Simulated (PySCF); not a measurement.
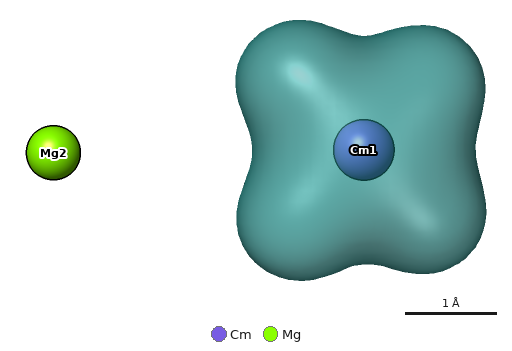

Figure 1: CmMg (multiplicity 9). Isosurface of the spin density (α minus β) at +0.06 e/Å³ (teal), seen from one side.

Theory: PBE0/ANO-RCC-VDZP, spin-free X2C-1e, Gaussian nucleus, at a bond length of 3.579 Å (PySCF).

| atom | x (Å) | y (Å) | z (Å) |
| --- | --- | --- | --- |
| Cm | 0.0000 | 0.0000 | -0.3167 |
| Mg | 0.0000 | 0.0000 | 3.2623 |

Question: Which atoms carry the spin?

Answer: The unpaired spin (8 electrons) lies mostly on Cm1 (about 7.8) and Mg2 (about 0.2), in electrons by Hirshfeld's partition.
